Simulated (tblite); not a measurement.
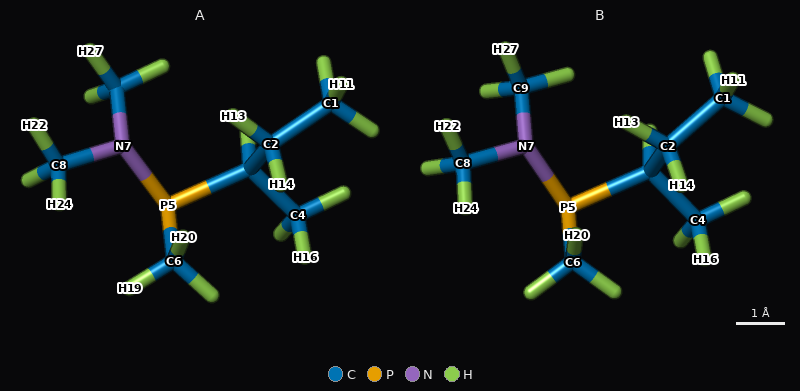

Two geometries of C₇H₁₈NP, drawn at one scale. One is the start of a relaxation, the other its converged end. The picture is a stick view, seen at a tilt.

Level of theory: GFN2-xTB geometry optimisation, gas phase (tblite 0.8.0). 

Question: Which one is relaxed?

Answer: Structure B is the relaxed one. Over 102 geometry steps the energy falls by 4.02 kcal/mol. The largest moves after the best rigid fit, 0.35 Å, are those of H atoms. Largest moves by element: H 0.35 Å, C 0.21 Å, P 0.11 Å, N 0.07 Å. Some distances before and after: N–P 1.722 → 1.752 Å, C–P 1.828 → 1.854 Å, C–N 1.475 → 1.454 Å, C–H 1.109 → 1.092 Å. Among the angles between lasting bonds that change: C–P–N 101.1° → 97.2°, H–C–H 104.9° → 108.4°, C–P–N 101.5° → 98.1°.
